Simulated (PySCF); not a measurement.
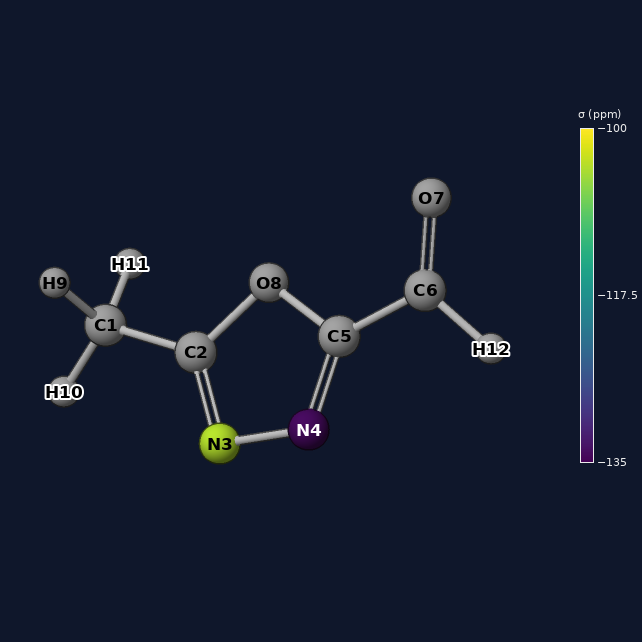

Atoms are coloured by their isotropic NMR shieldings (N only, the others grey). Geometry: a distorted geometry made from a computed GFN2-xTB structure, not a minimum. Level of theory: GIAO PBE0/pcSseg-1 NMR shielding, non-relativistic, gas phase (PySCF 2.14.0).

List the isotropic NMR shieldings of the N atoms.

```tsv
atom	σ (ppm)
N3	−104.0
N4	−133.9
```

Run time: the PBE0/pcSseg-1 NMR shielding run behind this (12 atoms in its input) needed 58 s of wall time on one thread (processor not recorded).
